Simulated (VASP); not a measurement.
# YPPd3: what the fields show

```
CELL_PARAMETERS angstrom
4.15047 0.00000 0.00000
0.00000 4.15047 0.00000
0.00000 0.00000 4.15047
ATOMIC_POSITIONS crystal
Y 0.99962 0.99314 0.98002
P 0.50359 0.48716 0.49653
Pd 0.50702 0.50406 0.99877
Pd 0.50591 0.99665 0.53371
Pd 0.00416 0.49287 0.50667
```

Space group P1; a cell that goes back to a database of computed crystals (as listed there, or changed since), not necessarily the ambient phase; a generated structure, not necessarily the stable one; changed on purpose from its base cell (atoms moved at random by about 0.1 A); not relaxed (largest force 1.7 eV/Å); computed pressure about 29 GPa in this cell.

Method: VASP, Kohn-Sham DFT of a periodic cell, RPBE with D3(BJ), VASP PAW PBE potentials, minimal.

In a PAW calculation such maps are meaningful between the atoms, not at the nuclei.

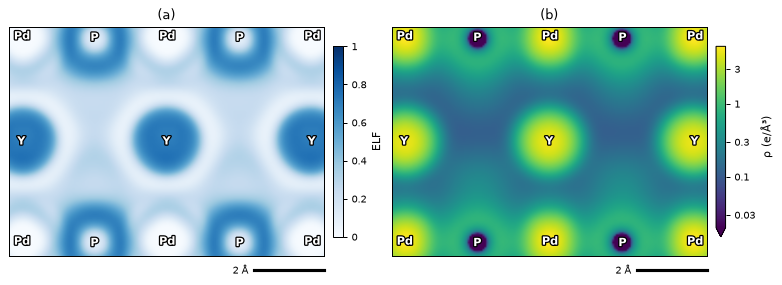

Figure 1. (a) electron localisation function; (b) valence pseudo-density on the (011̄) plane of the conventional cell.

What does the map show?

Atoms in the plane: Y, P and Pd.
Y–P (3.56 Å): the density is about 0.21 e/Å³ at the midpoint, with its minimum of 0.18 e/Å³ about 1.5 Å from Y; the ELF is about 0.25 at the midpoint and 0.10 at its lowest between the atoms: no shared electron pair shows on this line.
P–Pd (2.07 Å): ρ at the midpoint is about 0.89 e/Å³; the ELF peaks at about 0.70 in the valence shell of P, 0.7 Å from its nucleus, and is about 0.50 at the midpoint.
Y–Pd (2.86 Å): the density is about 0.23 e/Å³ at the midpoint; the ELF is about 0.15 at the midpoint; no shared electron pair shows on this line.
Y–Pd (3.01 Å): ρ is about 0.18 e/Å³ halfway; the ELF is about 0.20 at the midpoint; no shared electron pair shows on this line.
Between the atoms the lowest density in this plane is 0.11 e/Å³.
The features right at Y lie inside the PAW spheres, where the map follows smoothed inner orbitals and isn't to be read closely.

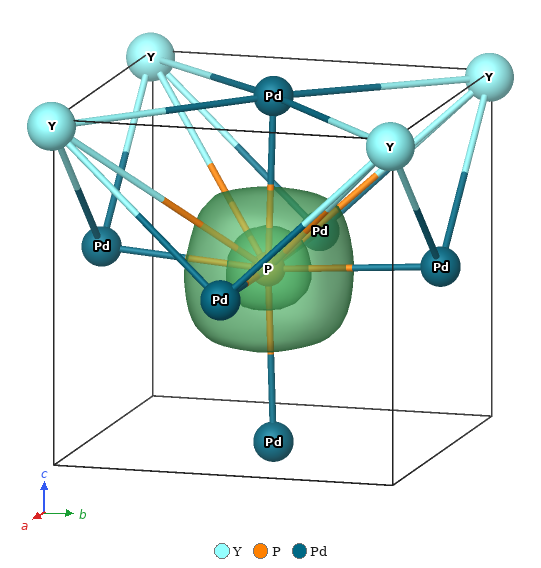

Figure 2. Isosurface of the electron localisation function at 0.55 (green), seen slightly off an axis. Core shells and regions of very low density are left out. Sticks mark near contacts.

Describe the localisation domains.

At this value the surface marks out one region wrapped around P (its valence shell), counted in one cell of 5 atoms. Any copies at cell faces, edges or corners count once. Profiles from the grid: P–Pd (2.04 Å): the ELF peaks at about 0.70 in the valence shell of P, 0.7 Å from its nucleus, and is about 0.50 at the midpoint. Y–Pd (2.76 Å): the ELF is about 0.20 at the midpoint: no shared electron pair shows on this line.

Time and hardware: the VASP run behind this (5 atoms in its input) needed 4.4 min (wall time) on one MPI rank of Intel Xeon Platinum 8259CL (Skylake/Cascade Lake). Launch command: `mpirun -np 1 vasp_std > vasp.out`. The host was shared, so the time is rough.
